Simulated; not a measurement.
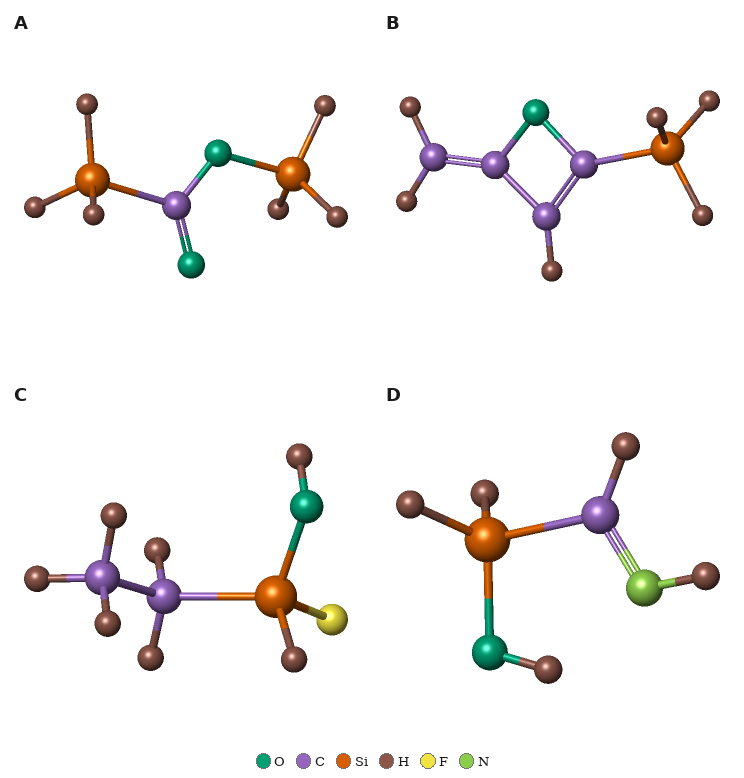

(Drawn from a calculation with the program.)

> Which panel belongs to which SMILES?
(1) [H]/N=C/[SiH2]O
(2) CC[Si@H](O)F
(3) O=C([SiH3])O[SiH3]
(4) C=C1C=C([SiH3])O1

A is (3), B is (4), C is (2), D is (1).

Cost: 4 timed runs behind this (inputs of 9 to 12 atoms) needed 13 to 30 s of wall time each, on 2 to 4 threads of Arm Neoverse V1 or Arm Neoverse V2. The hosts were shared, so the times are rough. The program was a development build.
